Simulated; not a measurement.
**Nudged elastic band of C2H6F2Si (part 2 of 2)**

Continued. System: C2H6F2Si, SMILES C[SiH](F)CF. Method: RHF/def2-SVP. It belongs to a series of runs on one base structure; here: band between the two ends.

Geometry of the input (Å):
```
C  -0.9261  -0.6378  1.1190
Si 0.6594  -0.0329  0.3502
F  1.6872  -1.2727  0.1811
C  0.3727  0.6325  -1.3997
F  -0.5330  1.6661  -1.3164
H  -1.3605  -1.4491  0.5306
H  -0.7598  -1.0052  2.1335
H  -1.6538  0.1757  1.1646
H  1.3263  0.9882  1.1791
H  1.2886  1.0100  -1.8574
H  -0.0357  -0.1318  -2.0638
```

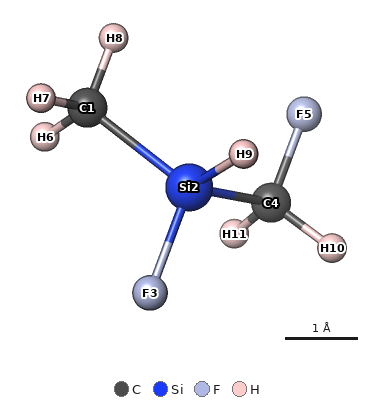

**Figure 1.** The starting structure (ball-and-stick view, seen at a tilt; atoms are numbered from 1 in the order of the input).

Output, continued:
```
Atom 9 at     1.285286     1.101156    -1.817236 Å, force    -0.005619    -0.003273     0.004999 eV/Å
Atom 10 at    -0.135428     0.089850    -2.068993 Å, force     0.009971    -0.005861    -0.000641 eV/Å
Dipole moment:    -0.078389    -0.080804     0.039146 e Å
this run last wrote the band of iteration 5 to [file]
```

The last band as extended XYZ (Å, eV, eV/Å):
```
11
Properties=species:S:1:pos:R:3:forces:R:3 image=0 energy=-15423.19013
C    -0.9261   -0.6378    1.1190   -0.0051   0.0041  -0.0090
Si    0.6594   -0.0329    0.3502    0.0044  -0.0109   0.0015
F     1.6872   -1.2727    0.1811    0.0017   0.0030   0.0000
C     0.3727    0.6325   -1.3997   -0.0019  -0.0075   0.0048
F    -0.5330    1.6661   -1.3164   -0.0018   0.0078  -0.0091
H    -1.3605   -1.4491    0.5306    0.0005  -0.0028  -0.0021
H    -0.7598   -1.0052    2.1335    0.0024   0.0018   0.0070
H    -1.6538    0.1757    1.1646   -0.0003  -0.0009   0.0033
H     1.3263    0.9882    1.1791    0.0023   0.0006   0.0015
H     1.2886    1.0100   -1.8574    0.0000   0.0032   0.0028
H    -0.0357   -0.1318   -2.0638   -0.0023   0.0015  -0.0006
11
Properties=species:S:1:pos:R:3:forces:R:3 image=1 energy=-15423.18536
C    -0.9248   -0.6449    1.1163   -0.0007  -0.0025   0.0003
Si    0.6650   -0.0529    0.3435   -0.0034   0.0060   0.0017
F     1.6706   -1.3055    0.1406    0.0043   0.0005   0.0034
C     0.3667    0.6532   -1.3888   -0.0013   0.0010  -0.0009
F    -0.5067    1.7112   -1.2667    0.0006  -0.0044  -0.0044
H    -1.2675   -1.5646    0.6362   -0.0071   0.0102  -0.0095
H    -0.8047   -0.8426    2.1832    0.0047  -0.0134  -0.0047
H    -1.7023    0.1130    0.9947    0.0048   0.0060   0.0136
H     1.3605    0.9437    1.1785   -0.0037   0.0047   0.0005
H     1.2849    1.0152   -1.8543   -0.0001  -0.0035   0.0002
H    -0.0764   -0.0828   -2.0625    0.0018  -0.0046  -0.0003
11
Properties=species:S:1:pos:R:3:forces:R:3 image=2 energy=-15423.17156
C    -0.9255   -0.6488    1.1150   -0.0019  -0.0018  -0.0034
Si    0.6693   -0.0718    0.3352   -0.0038   0.0098   0.0054
F     1.6485   -1.3394    0.0979    0.0063   0.0005   0.0058
C     0.3640    0.6735   -1.3796   -0.0015   0.0007  -0.0005
F    -0.4901    1.7430   -1.2219   -0.0001  -0.0069  -0.0077
H    -1.1774   -1.6543    0.7696   -0.0123   0.0130  -0.0200
H    -0.8605   -0.6704    2.2043    0.0109  -0.0235  -0.0027
H    -1.7409    0.0226    0.8361    0.0059   0.0137   0.0218
H     1.3962    0.8963    1.1766   -0.0047   0.0089   0.0008
H     1.2820    1.0313   -1.8486   -0.0015  -0.0061   0.0013
H    -0.1004   -0.0391   -2.0639    0.0027  -0.0085  -0.0008
11
Properties=species:S:1:pos:R:3:forces:R:3 image=3 energy=-15423.15369
C    -0.9276   -0.6516    1.1144   -0.0011  -0.0018  -0.0024
Si    0.6715   -0.0897    0.3254   -0.0058   0.0109   0.0064
F     1.6208   -1.3727    0.0508    0.0068  -0.0003   0.0053
C     0.3635    0.6950   -1.3713   -0.0019   0.0038   0.0010
F    -0.4778    1.7701   -1.1840    0.0002  -0.0085  -0.0093
H    -1.0912   -1.7148    0.9237   -0.0121   0.0103  -0.0238
H    -0.9229   -0.4982    2.1950    0.0128  -0.0240   0.0005
H    -1.7701   -0.0952    0.6978    0.0041   0.0178   0.0204
H     1.4313    0.8449    1.1754   -0.0035   0.0088   0.0012
H     1.2817    1.0529   -1.8398   -0.0029  -0.0063   0.0021
H    -0.1141    0.0023   -2.0667    0.0032  -0.0107  -0.0015
11
Properties=species:S:1:pos:R:3:forces:R:3 image=4 energy=-15423.13873
C    -0.9298   -0.6545    1.1134    0.0038  -0.0037   0.0043
Si    0.6722   -0.1077    0.3142   -0.0084   0.0107   0.0050
F     1.5884   -1.4055   -0.0008    0.0054  -0.0016   0.0009
C     0.3642    0.7183   -1.3625   -0.0055   0.0113   0.0039
F    -0.4656    1.7972   -1.1484    0.0034  -0.0100  -0.0094
H    -1.0098   -1.7437    1.0891   -0.0076   0.0059  -0.0170
H    -0.9905   -0.3345    2.1551    0.0093  -0.0149  -0.0003
H    -1.7875   -0.2360    0.5830    0.0000   0.0148   0.0098
H     1.4650    0.7886    1.1757   -0.0010   0.0032   0.0018
H     1.2831    1.0766   -1.8295   -0.0037  -0.0051   0.0032
H    -0.1244    0.0443   -2.0687    0.0043  -0.0107  -0.0022
11
Properties=species:S:1:pos:R:3:forces:R:3 image=5 energy=-15423.13276
C    -0.9311   -0.6584    1.1117    0.0077  -0.0030  -0.0010
Si    0.6716   -0.1272    0.3016   -0.0028   0.0086   0.0052
F     1.5520   -1.4385   -0.0583   -0.0020   0.0026  -0.0050
C     0.3650    0.7440   -1.3521   -0.0148   0.0104   0.0045
F    -0.4516    1.8269   -1.1108    0.0078  -0.0064  -0.0063
H    -0.9355   -1.7410    1.2574   -0.0017   0.0028  -0.0020
H    -1.0611   -0.1862    2.0871    0.0000   0.0012  -0.0030
H    -1.7908   -0.3933    0.4932    0.0018   0.0011   0.0031
H     1.4968    0.7258    1.1771   -0.0003  -0.0080   0.0001
H     1.2853    1.1012   -1.8172   -0.0056  -0.0033   0.0050
H    -0.1354    0.0898   -2.0690    0.0100  -0.0059  -0.0006
11
Properties=species:S:1:pos:R:3:forces:R:3 image=6 energy=-15423.13817
C    -0.9311   -0.6591    1.1111    0.0042  -0.0048   0.0096
Si    0.6698   -0.1317    0.2977   -0.0067  -0.0004   0.0060
F     1.5400   -1.4458   -0.0763   -0.0058  -0.0011  -0.0122
C     0.3656    0.7514   -1.3499    0.0021   0.0149   0.0077
F    -0.4503    1.8338   -1.1073    0.0040  -0.0017  -0.0044
H    -0.8575   -1.6969    1.4452    0.0040   0.0201   0.0079
H    -1.1551   -0.0393    1.9817   -0.0038   0.0044  -0.0222
H    -1.7721   -0.5828    0.4192    0.0014  -0.0176  -0.0002
H     1.5014    0.7059    1.1817    0.0069  -0.0089   0.0018
H     1.2873    1.1085   -1.8126   -0.0081  -0.0006   0.0082
H    -0.1328    0.0990   -2.0698    0.0018  -0.0042  -0.0022
11
Properties=species:S:1:pos:R:3:forces:R:3 image=7 energy=-15423.15264
C    -0.9298   -0.6598    1.1106   -0.0041   0.0002  -0.0044
Si    0.6680   -0.1347    0.2955   -0.0021  -0.0033   0.0134
F     1.5337   -1.4495   -0.0859   -0.0079  -0.0042  -0.0171
C     0.3654    0.7550   -1.3486    0.0003   0.0135   0.0091
F    -0.4495    1.8379   -1.1072    0.0040  -0.0004  -0.0012
H    -0.7941   -1.6126    1.6282    0.0069   0.0247   0.0145
H    -1.2560    0.0806    1.8441   -0.0075   0.0049  -0.0289
H    -1.7294   -0.7826    0.3770    0.0059  -0.0282   0.0080
H     1.5005    0.6946    1.1866    0.0102  -0.0086   0.0001
H     1.2883    1.1111   -1.8097   -0.0049   0.0008   0.0083
H    -0.1317    0.1029   -2.0698   -0.0008   0.0006  -0.0017
11
Properties=species:S:1:pos:R:3:forces:R:3 image=8 energy=-15423.17025
C    -0.9278   -0.6616    1.1093   -0.0070   0.0002  -0.0085
Si    0.6673   -0.1376    0.2949    0.0019  -0.0017   0.0124
F     1.5325   -1.4515   -0.0900   -0.0076  -0.0049  -0.0148
C     0.3639    0.7562   -1.3470   -0.0034   0.0096   0.0072
F    -0.4446    1.8433   -1.1038    0.0043   0.0003   0.0013
H    -0.7512   -1.4929    1.7959    0.0059   0.0254   0.0117
H    -1.3586    0.1644    1.6797   -0.0071   0.0003  -0.0276
H    -1.6646   -0.9826    0.3698    0.0085  -0.0252   0.0123
H     1.4979    0.6905    1.1890    0.0090  -0.0076   0.0007
H     1.2880    1.1076   -1.8092   -0.0027   0.0004   0.0073
H    -0.1374    0.1072   -2.0680   -0.0019   0.0031  -0.0020
11
Properties=species:S:1:pos:R:3:forces:R:3 image=9 energy=-15423.18434
C    -0.9256   -0.6646    1.1072   -0.0066  -0.0021  -0.0020
Si    0.6682   -0.1410    0.2949    0.0014  -0.0005   0.0050
F     1.5343   -1.4535   -0.0918   -0.0042  -0.0032  -0.0078
C     0.3612    0.7570   -1.3441   -0.0033   0.0052   0.0041
F    -0.4314    1.8539   -1.0927    0.0028   0.0008   0.0019
H    -0.7319   -1.3462    1.9387    0.0016   0.0191   0.0024
H    -1.4571    0.2065    1.4975   -0.0027  -0.0046  -0.0179
H    -1.5824   -1.1727    0.3974    0.0087  -0.0123   0.0108
H     1.4970    0.6894    1.1885    0.0049  -0.0050   0.0011
H     1.2865    1.0977   -1.8117   -0.0010  -0.0001   0.0039
H    -0.1535    0.1165   -2.0632   -0.0015   0.0027  -0.0014
11
Properties=species:S:1:pos:R:3:forces:R:3 image=10 energy=-15423.19013
C    -0.9241   -0.6693    1.1046    0.0022  -0.0008  -0.0026
Si    0.6701   -0.1456    0.2948   -0.0023   0.0049   0.0003
F     1.5361   -1.4569   -0.0956   -0.0015  -0.0005   0.0002
C     0.3578    0.7597   -1.3394    0.0043  -0.0048  -0.0019
F    -0.4057    1.8736   -1.0725   -0.0057   0.0045   0.0036
H    -0.7366   -1.1830    2.0498   -0.0007  -0.0012   0.0011
H    -1.5464    0.2050    1.3092    0.0007   0.0017  -0.0027
H    -1.4883   -1.3438    0.4565    0.0015  -0.0007   0.0031
H     1.5000    0.6866    1.1855   -0.0001  -0.0024   0.0005
H     1.2841    1.0818   -1.8181    0.0004  -0.0016  -0.0009
H    -0.1816    0.1348   -2.0540    0.0012   0.0009  -0.0007
```

Key numbers:

| quantity | value |
| --- | --- |
| outcome | converged |
| highest image above the start | 0.057 eV |
| highest image above the end | 0.057 eV |
| wall time | 99 s |
| peak memory | 0.23 GiB |

Whether the highest image is a saddle point, and of what order, was not checked.

Hardware used: one thread of Intel Xeon Platinum 8559C (Emerald Rapids). The host was shared with other jobs. The program was a development build.
